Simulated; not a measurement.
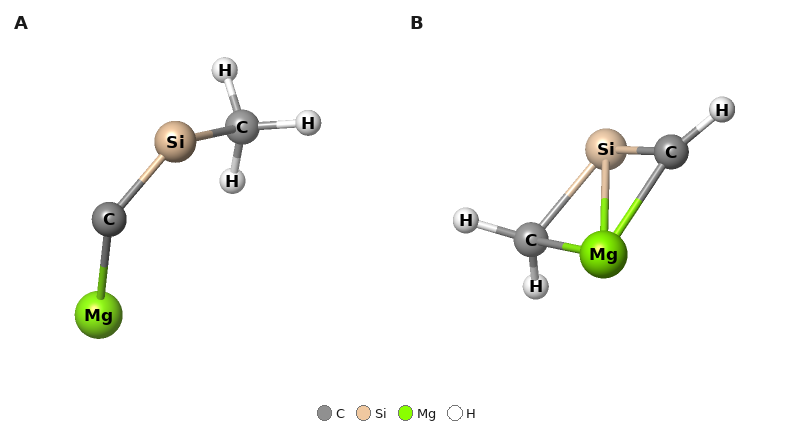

2 stationary structures of one formula. State: charge −1, singlet. Geometries: PBE0-D4/def2-TZVPD. Electronic energies: RHF-CCSD(T) (frozen core)/def2-TZVPPD, without zero-point energy. No frequency run is at hand to confirm each as a minimum. Each is one conformer, not always the lowest.

### Which structure is the most stable?

B is lowest (Cs); A lies 34.2 kcal/mol above it (Cs).

Give E(B) − E(A) in kcal/mol at these levels too: PBE-D4/def2-TZVPPD; B3LYP-D4/def2-TZVPPD; RHF-CCSD(T) (frozen core)/def2-TZVPPD; r2SCAN-D4/def2-TZVPPD; PBE0-D4/def2-TZVPD; ωB97M-V/def2-TZVPPD; PBE0-D4/def2-TZVPPD.

| level | E(B) − E(A) (kcal/mol) |
| --- | --- |
| PBE-D4/def2-TZVPPD | −32.8 |
| B3LYP-D4/def2-TZVPPD | −32.5 |
| RHF-CCSD(T) (frozen core)/def2-TZVPPD | −34.2 |
| r2SCAN-D4/def2-TZVPPD | −36.5 |
| PBE0-D4/def2-TZVPD | −35.7 |
| ωB97M-V/def2-TZVPPD | −37.3 |
| PBE0-D4/def2-TZVPPD | −35.8 |

Cost: 14 timed runs behind this (inputs of 7 atoms) needed 3.1 to 99 s of wall time each (median 6 s), on 2 threads of Intel Xeon Platinum 8259CL. The hosts were shared, and the program was a development build.
